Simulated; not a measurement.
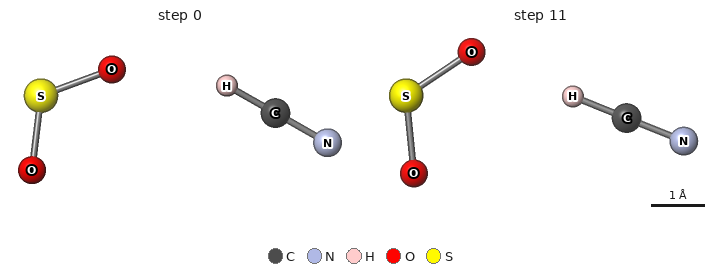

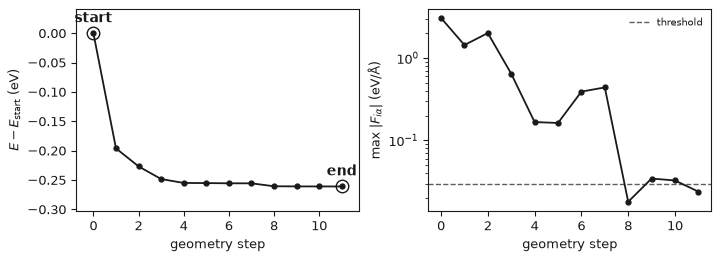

First and last geometry of a relaxation of CHNO$_{2}$S (coarse preliminary run), with the history of the run. Style: ball-and-stick. Shown face on.

The calculation used an electronic-structure code, RKS PBE-D4/def2-SVP. (force threshold 0.03 eV/Å; at most 250 steps)

> What do the curves and the structures tell?

It converged. An O atom moves most after the best rigid fit: 0.42 Å. By element the largest moves are O 0.42 Å, H 0.35 Å, C 0.19 Å, S 0.15 Å, N 0.11 Å. Near-neighbour distances that change, for instance: O–S 1.437 → 1.489 Å, C–H 1.059 → 1.094 Å, C–N 1.139 → 1.168 Å. Among the angles between lasting bonds that change: O–S–O 116.0° → 118.0°. The energy falls by 0.261 eV in 11 geometry steps. The largest force component goes from 3.1 to 0.024 eV/Å.

The run behind this (6 atoms in its input) took 3 s (wall time) on 4 threads of AMD EPYC 9R45. The command was `dft run in.yaml --threads 4 --pin off --events-out ev --progress --plain --max-ram 9574MiB`. The host was shared, and the program was a development build.
